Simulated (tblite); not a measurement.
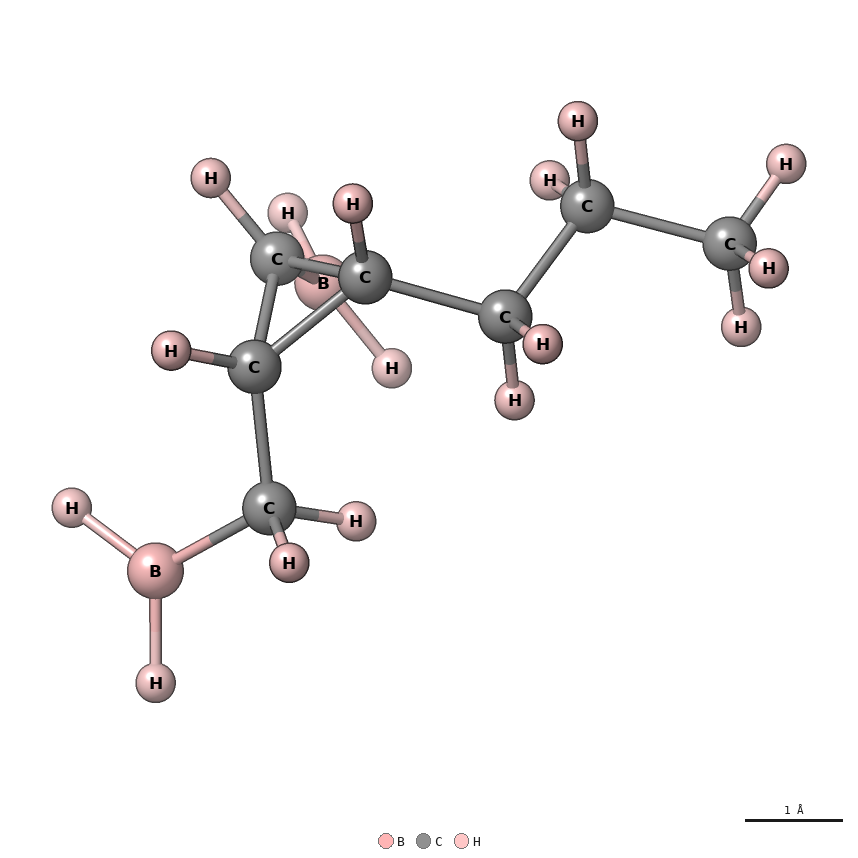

Depth is shown by fading: the farther an atom, the more it takes the colour of the background. Computed geometry: GFN2-xTB optimisation. A GFN2-xTB frequency run at this geometry shows a minimum. Masses are those of the most abundant isotopes; constants are for the rigid equilibrium geometry.

> What kind of rotor is it, and what are its rotational constants in cm⁻¹?

An asymmetric top (C1): A = 0.0950, B = 0.0279, C = 0.0265 cm⁻¹. Ray's parameter κ is −0.96, close to the prolate limit.

Time and hardware: the GFN2-xTB harmonic vibrations run behind this (25 atoms in its input) took 1.8 s on one thread of Arm Neoverse N1, with a peak memory of 0.18 GiB. The host was shared with other jobs.
